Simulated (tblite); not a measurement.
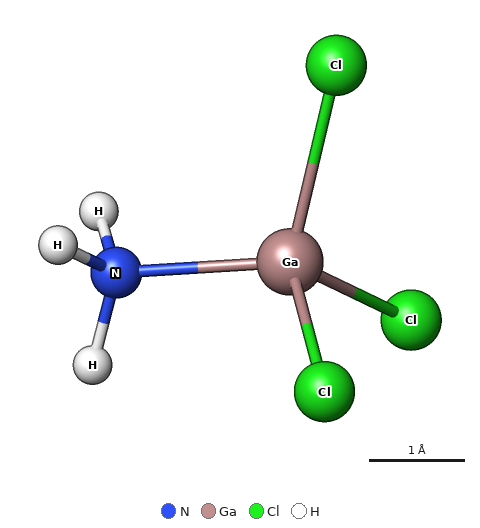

The starting structure (ball-and-stick view, seen at a tilt). Sticks mark near contacts.

## Run report: GaNH3Cl3, geometry relaxation

GaNH3Cl3, computed with GFN2-xTB geometry optimisation, gas phase (tblite 0.8.0).

It belongs to a series of runs on one base structure; here: H on Ga replaced by Cl.

### Input
```
{"job": {"kind": "relax", "xc": "GFN2-xTB", "basis": "xTB"}, "charge": 0, "multiplicity": 1}
N     -1.071600    -0.193800     0.036000
Ga     0.795400     0.145800    -0.040200
Cl     1.727600    -1.156000    -1.555300
Cl     1.152100     2.261100    -0.554400
Cl     1.691000    -0.297100     1.943200
H     -1.260000    -1.191900     0.278300
H     -1.521700     0.422500     0.756100
H     -1.503700     0.018800    -0.888300
```

The first line tells a small driver script what to run in tblite; the rest is the geometry in Å.

Run on 1 CPU thread, shared host.

Launched with:
```bash
OMP_NUM_THREADS=1 python <driver script> task.json out
```

### Log
```
step      E/eV     max force
  0    -530.15667    3.510
  1    -530.40605    2.574
  2    -530.64394    1.247
  3    -530.72191    0.736
  4    -530.75311    0.501
  5    -530.77260    0.390
  6    -530.78999    0.333
  7    -530.79870    0.222
  8    -530.80194    0.069
  9    -530.80235    0.056
 10    -530.80263    0.051
 11    -530.80309    0.066
 12    -530.80351    0.082
 13    -530.80393    0.079
 14    -530.80440    0.063
 15    -530.80501    0.065
 16    -530.80552    0.043
 17    -530.80573    0.024
 18    -530.80577    0.009
```

### Trajectory as extended XYZ (Å, eV, eV/Å), 19 frames, from step=0 to step=18
```
8
Properties=species:S:1:pos:R:3:forces:R:3 step=0 energy=-530.15667
N    -1.0716   -0.1938    0.0360   -2.3600  -0.2760   0.2180
Ga    0.7954    0.1458   -0.0402    3.4620   0.5770  -0.0170
Cl    1.7276   -1.1560   -1.5553   -0.5800   0.3720   0.4870
Cl    1.1521    2.2611   -0.5544   -0.4000  -0.7430   0.1780
Cl    1.6910   -0.2971    1.9432   -0.6040   0.1210  -0.7120
H    -1.2600   -1.1919    0.2783    0.0210   0.7300  -0.1740
H    -1.5217    0.4225    0.7561    0.2890  -0.5840  -0.5990
H    -1.5037    0.0188   -0.8883    0.1720  -0.1970   0.6190
8
Properties=species:S:1:pos:R:3:forces:R:3 step=1 energy=-530.40605
N    -1.1053   -0.1978    0.0391   -0.7890  -0.1230   0.0040
Ga    0.8448    0.1540   -0.0404    2.5400   0.4180   0.0070
Cl    1.7193   -1.1506   -1.5483   -0.4780   0.2690   0.3630
Cl    1.1464    2.2505   -0.5518   -0.3440  -0.5660   0.1360
Cl    1.6823   -0.2953    1.9330   -0.4990   0.0870  -0.5420
H    -1.2597   -1.1815    0.2758   -0.1610   0.1190  -0.0180
H    -1.5176    0.4141    0.7475   -0.1280  -0.1250  -0.0500
H    -1.5013    0.0160   -0.8795   -0.1410  -0.0790   0.1010
8
Properties=species:S:1:pos:R:3:forces:R:3 step=2 energy=-530.64394
N    -1.1433   -0.2033    0.0403    0.6070   0.0820  -0.0820
Ga    0.9482    0.1711   -0.0403    1.2300   0.2060   0.0000
Cl    1.7002   -1.1397   -1.5336   -0.2530   0.0140   0.0580
Cl    1.1328    2.2276   -0.5463   -0.2320  -0.1350   0.0320
Cl    1.6624   -0.2918    1.9111   -0.2600  -0.0060  -0.0990
H    -1.2652   -1.1740    0.2744   -0.2840  -0.4460   0.1140
H    -1.5207    0.4071    0.7431   -0.4160   0.2450   0.3690
H    -1.5053    0.0124   -0.8732   -0.3920   0.0400  -0.3920
8
Properties=species:S:1:pos:R:3:forces:R:3 step=3 energy=-530.72191
N    -1.1521   -0.2044    0.0398    0.7250   0.1200  -0.0490
Ga    1.0212    0.1832   -0.0403    0.5530   0.1020  -0.0320
Cl    1.6864   -1.1344   -1.5257   -0.1060  -0.1680  -0.1580
Cl    1.1219    2.2145   -0.5432   -0.1660   0.1700  -0.0430
Cl    1.6481   -0.2903    1.8992   -0.1000  -0.0790   0.2330
H    -1.2728   -1.1782    0.2756   -0.2570  -0.2610   0.0650
H    -1.5293    0.4078    0.7471   -0.3280   0.1110   0.1970
H    -1.5143    0.0113   -0.8770   -0.3210   0.0050  -0.2140
8
Properties=species:S:1:pos:R:3:forces:R:3 step=4 energy=-530.75311
N    -1.1474   -0.2032    0.0393    0.4940   0.0790  -0.0330
Ga    1.0709    0.1917   -0.0411    0.2150   0.0470  -0.0440
Cl    1.6772   -1.1350   -1.5247   -0.0310  -0.2480  -0.2540
Cl    1.1130    2.2110   -0.5424   -0.1260   0.3130  -0.0780
Cl    1.6388   -0.2911    1.8977   -0.0210  -0.1100   0.3810
H    -1.2811   -1.1826    0.2768   -0.1830   0.0430  -0.0110
H    -1.5385    0.4083    0.7506   -0.1750  -0.0720  -0.0340
H    -1.5238    0.0103   -0.8807   -0.1740  -0.0520   0.0740
8
Properties=species:S:1:pos:R:3:forces:R:3 step=5 energy=-530.77260
N    -1.1369   -0.2011    0.0384    0.1940   0.0400   0.0000
Ga    1.1081    0.1983   -0.0424    0.0490   0.0120  -0.0310
Cl    1.6706   -1.1401   -1.5290    0.0000  -0.2450  -0.2570
Cl    1.1047    2.2148   -0.5434   -0.0960   0.3270  -0.0810
Cl    1.6322   -0.2937    1.9040    0.0070  -0.1040   0.3760
H    -1.2897   -1.1834    0.2771   -0.0900   0.2340  -0.0600
H    -1.5473    0.4064    0.7513   -0.0260  -0.1850  -0.1910
H    -1.5328    0.0084   -0.8805   -0.0390  -0.0770   0.2440
8
Properties=species:S:1:pos:R:3:forces:R:3 step=6 energy=-530.78999
N    -1.1218   -0.1982    0.0376   -0.1340  -0.0160   0.0160
Ga    1.1456    0.2049   -0.0444   -0.0540  -0.0160  -0.0030
Cl    1.6640   -1.1503   -1.5385    0.0080  -0.1740  -0.1840
Cl    1.0946    2.2253   -0.5460   -0.0600   0.2380  -0.0580
Cl    1.6259   -0.2985    1.9179    0.0090  -0.0680   0.2530
H    -1.3001   -1.1798    0.2762    0.0280   0.3050  -0.0780
H    -1.5566    0.4010    0.7482    0.1080  -0.2010  -0.2430
H    -1.5425    0.0050   -0.8756    0.0930  -0.0680   0.2970
8
Properties=species:S:1:pos:R:3:forces:R:3 step=7 energy=-530.79870
N    -1.1139   -0.1967    0.0371   -0.1930  -0.0250   0.0200
Ga    1.1609    0.2074   -0.0453   -0.0620  -0.0210   0.0140
Cl    1.6612   -1.1588   -1.5470   -0.0060  -0.0900  -0.0940
Cl    1.0886    2.2354   -0.5485   -0.0400   0.1200  -0.0290
Cl    1.6232   -0.3022    1.9300   -0.0060  -0.0320   0.1180
H    -1.3050   -1.1737    0.2747    0.0760   0.1820  -0.0480
H    -1.5599    0.3956    0.7434    0.1230  -0.1070  -0.1510
H    -1.5462    0.0024   -0.8690    0.1080  -0.0270   0.1700
8
Properties=species:S:1:pos:R:3:forces:R:3 step=8 energy=-530.80194
N    -1.1127   -0.1964    0.0372   -0.0680  -0.0110   0.0050
Ga    1.1593    0.2070   -0.0453   -0.0230  -0.0130   0.0150
Cl    1.6611   -1.1636   -1.5520   -0.0260  -0.0320  -0.0310
Cl    1.0866    2.2418   -0.5501   -0.0350   0.0330  -0.0070
Cl    1.6232   -0.3041    1.9369   -0.0260  -0.0090   0.0310
H    -1.3047   -1.1691    0.2735    0.0630   0.0120  -0.0050
H    -1.5586    0.3926    0.7396    0.0590   0.0090  -0.0140
H    -1.5452    0.0013   -0.8643    0.0540   0.0120   0.0060
8
Properties=species:S:1:pos:R:3:forces:R:3 step=9 energy=-530.80235
N    -1.1136   -0.1966    0.0373   -0.0060  -0.0020  -0.0010
Ga    1.1554    0.2061   -0.0450    0.0000  -0.0060   0.0100
Cl    1.6613   -1.1645   -1.5530   -0.0330  -0.0180  -0.0150
Cl    1.0865    2.2431   -0.5504   -0.0370   0.0090  -0.0010
Cl    1.6234   -0.3043    1.9381   -0.0320  -0.0060   0.0140
H    -1.3031   -1.1686    0.2733    0.0470  -0.0290   0.0060
H    -1.5570    0.3927    0.7391    0.0320   0.0330   0.0200
H    -1.5437    0.0016   -0.8639    0.0290   0.0180  -0.0330
8
Properties=species:S:1:pos:R:3:forces:R:3 step=10 energy=-530.80263
N    -1.1143   -0.1968    0.0373    0.0280   0.0040  -0.0040
Ga    1.1530    0.2055   -0.0446    0.0110  -0.0010   0.0030
Cl    1.6607   -1.1654   -1.5538   -0.0380  -0.0080  -0.0030
Cl    1.0857    2.2440   -0.5506   -0.0370  -0.0070   0.0030
Cl    1.6229   -0.3046    1.9390   -0.0350  -0.0040   0.0050
H    -1.3013   -1.1689    0.2733    0.0350  -0.0360   0.0080
H    -1.5554    0.3934    0.7392    0.0180   0.0360   0.0280
H    -1.5422    0.0021   -0.8643    0.0170   0.0160  -0.0390
8
Properties=species:S:1:pos:R:3:forces:R:3 step=11 energy=-530.80309
N    -1.1148   -0.1969    0.0373    0.0650   0.0110  -0.0070
Ga    1.1512    0.2048   -0.0440    0.0180   0.0050  -0.0090
Cl    1.6585   -1.1671   -1.5554   -0.0420   0.0090   0.0160
Cl    1.0830    2.2454   -0.5508   -0.0340  -0.0320   0.0090
Cl    1.6208   -0.3052    1.9408   -0.0360   0.0000  -0.0090
H    -1.2976   -1.1698    0.2734    0.0170  -0.0230   0.0050
H    -1.5525    0.3951    0.7397    0.0060   0.0220   0.0210
H    -1.5396    0.0032   -0.8656    0.0050   0.0080  -0.0270
8
Properties=species:S:1:pos:R:3:forces:R:3 step=12 energy=-530.80351
N    -1.1145   -0.1969    0.0371    0.0800   0.0150  -0.0070
Ga    1.1524    0.2046   -0.0436    0.0090   0.0070  -0.0160
Cl    1.6550   -1.1690   -1.5569   -0.0400   0.0210   0.0280
Cl    1.0792    2.2463   -0.5509   -0.0280  -0.0470   0.0130
Cl    1.6175   -0.3059    1.9428   -0.0330   0.0020  -0.0180
H    -1.2939   -1.1708    0.2735    0.0050   0.0060  -0.0010
H    -1.5497    0.3968    0.7404    0.0040  -0.0010   0.0030
H    -1.5370    0.0042   -0.8670    0.0030  -0.0020  -0.0010
8
Properties=species:S:1:pos:R:3:forces:R:3 step=13 energy=-530.80393
N    -1.1129   -0.1965    0.0369    0.0770   0.0160  -0.0060
Ga    1.1554    0.2048   -0.0435   -0.0100   0.0040  -0.0170
Cl    1.6503   -1.1706   -1.5579   -0.0340   0.0250   0.0320
Cl    1.0743    2.2463   -0.5508   -0.0200  -0.0490   0.0130
Cl    1.6132   -0.3067    1.9445   -0.0260   0.0040  -0.0230
H    -1.2900   -1.1714    0.2736   -0.0010   0.0370  -0.0080
H    -1.5467    0.3984    0.7409    0.0080  -0.0250  -0.0190
H    -1.5345    0.0052   -0.8682    0.0070  -0.0120   0.0270
8
Properties=species:S:1:pos:R:3:forces:R:3 step=14 energy=-530.80440
N    -1.1097   -0.1958    0.0365    0.0610   0.0150  -0.0040
Ga    1.1586    0.2051   -0.0437   -0.0310  -0.0020  -0.0090
Cl    1.6444   -1.1719   -1.5584   -0.0230   0.0210   0.0270
Cl    1.0685    2.2454   -0.5504   -0.0110  -0.0380   0.0110
Cl    1.6079   -0.3075    1.9459   -0.0170   0.0050  -0.0240
H    -1.2858   -1.1713    0.2734   -0.0040   0.0590  -0.0130
H    -1.5433    0.3995    0.7410    0.0130  -0.0410  -0.0360
H    -1.5315    0.0060   -0.8689    0.0110  -0.0180   0.0470
8
Properties=species:S:1:pos:R:3:forces:R:3 step=15 energy=-530.80501
N    -1.1042   -0.1946    0.0360    0.0340   0.0100  -0.0010
Ga    1.1603    0.2051   -0.0440   -0.0450  -0.0090   0.0060
Cl    1.6367   -1.1730   -1.5584   -0.0080   0.0090   0.0130
Cl    1.0612    2.2433   -0.5497   -0.0020  -0.0140   0.0050
Cl    1.6011   -0.3082    1.9470   -0.0070   0.0050  -0.0210
H    -1.2803   -1.1702    0.2731   -0.0040   0.0630  -0.0140
H    -1.5384    0.4004    0.7407    0.0160  -0.0450  -0.0400
H    -1.5272    0.0067   -0.8692    0.0140  -0.0190   0.0520
8
Properties=species:S:1:pos:R:3:forces:R:3 step=16 energy=-530.80552
N    -1.0981   -0.1933    0.0355    0.0080   0.0050   0.0000
Ga    1.1581    0.2045   -0.0442   -0.0370  -0.0120   0.0190
Cl    1.6300   -1.1735   -1.5579    0.0030  -0.0040  -0.0010
Cl    1.0551    2.2410   -0.5488    0.0040   0.0100  -0.0010
Cl    1.5952   -0.3087    1.9473    0.0000   0.0030  -0.0150
H    -1.2750   -1.1683    0.2726   -0.0020   0.0410  -0.0090
H    -1.5335    0.4007    0.7398    0.0120  -0.0300  -0.0250
H    -1.5228    0.0072   -0.8688    0.0110  -0.0130   0.0330
8
Properties=species:S:1:pos:R:3:forces:R:3 step=17 energy=-530.80573
N    -1.0949   -0.1926    0.0352   -0.0020   0.0010   0.0000
Ga    1.1537    0.2036   -0.0440   -0.0150  -0.0070   0.0180
Cl    1.6279   -1.1735   -1.5575    0.0040  -0.0080  -0.0050
Cl    1.0533    2.2400   -0.5485    0.0030   0.0150  -0.0030
Cl    1.5934   -0.3087    1.9470    0.0010   0.0010  -0.0090
H    -1.2727   -1.1669    0.2722   -0.0010   0.0120  -0.0020
H    -1.5311    0.4003    0.7391    0.0050  -0.0100  -0.0050
H    -1.5206    0.0072   -0.8681    0.0040  -0.0050   0.0070
8
Properties=species:S:1:pos:R:3:forces:R:3 step=18 energy=-530.80577
N    -1.0947   -0.1925    0.0352    0.0000   0.0000  -0.0010
Ga    1.1513    0.2031   -0.0436   -0.0020  -0.0020   0.0090
Cl    1.6285   -1.1735   -1.5575    0.0010  -0.0050  -0.0020
Cl    1.0540    2.2403   -0.5485    0.0010   0.0090  -0.0010
Cl    1.5940   -0.3086    1.9466   -0.0010   0.0000  -0.0060
H    -1.2728   -1.1666    0.2722   -0.0010   0.0000   0.0010
H    -1.5309    0.4001    0.7390    0.0010  -0.0010   0.0030
H    -1.5204    0.0071   -0.8679    0.0010  -0.0020  -0.0030
```

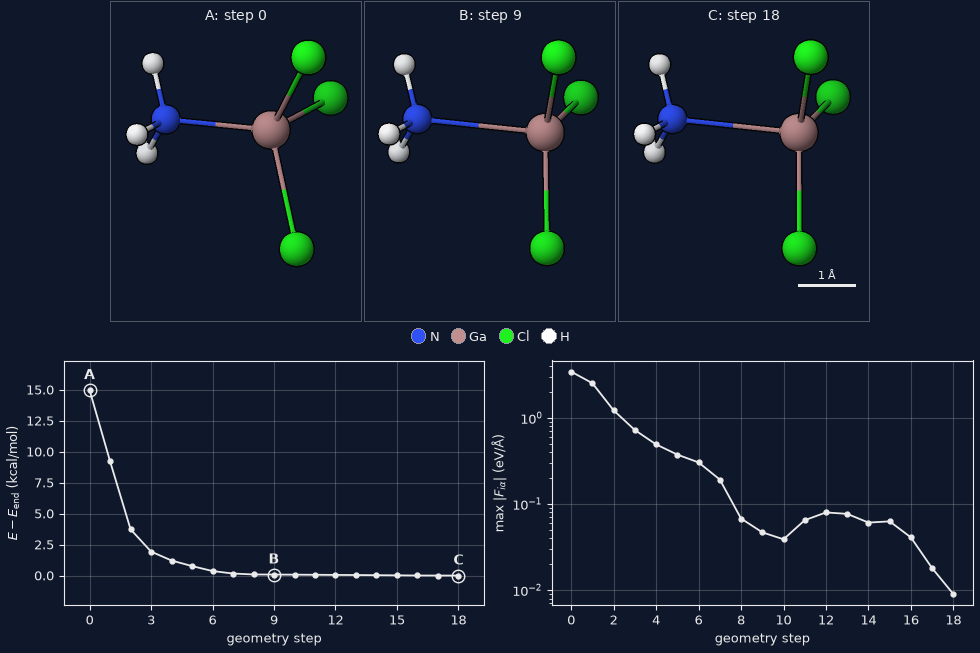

Frames of the relaxation (ball-and-stick view, seen at a tilt) above the curves, on which the letters mark them (steps are counted from 0).

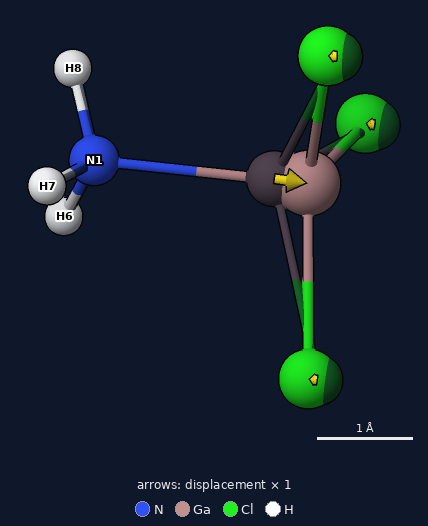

Start (faint) and end (solid) with the displacements as yellow arrows, at true length (ball-and-stick view, seen at a tilt). The two geometries are laid on each other by the best rigid fit. The largest move after the best rigid fit is that of Ga2, 0.36 Å. By element the largest moves are Ga 0.36 Å, Cl 0.10 Å, H 0.03 Å, N 0.02 Å. Among the contacts that change: N1–Ga2 1.899 → 2.282 Å, Ga2–Cl5 2.221 → 2.102 Å, Ga2–Cl4 2.206 → 2.101 Å, Ga2–Cl3 2.204 → 2.101 Å. Among the angles that change: N1–Ga2–Cl3 109.7° → 97.7°, N1–Ga2–Cl5 109.0° → 97.6°, Cl3–Ga2–Cl5 109.0° → 118.4°. After 18 geometry steps the energy has fallen by 15.0 kcal/mol. The largest force component goes from 3.5 to 0.009 eV/Å. (Atoms are counted from 1 in the order of the input.)

### Key numbers

- outcome: converged
- total energy: −530.8058 eV
- peak memory: 0.18 GiB

Cost: the GFN2-xTB geometry optimisation behind this (8 atoms in its input) took 0.18 s of wall time on one thread of Arm Neoverse N1. The machine was shared with other jobs, which can slow a run.
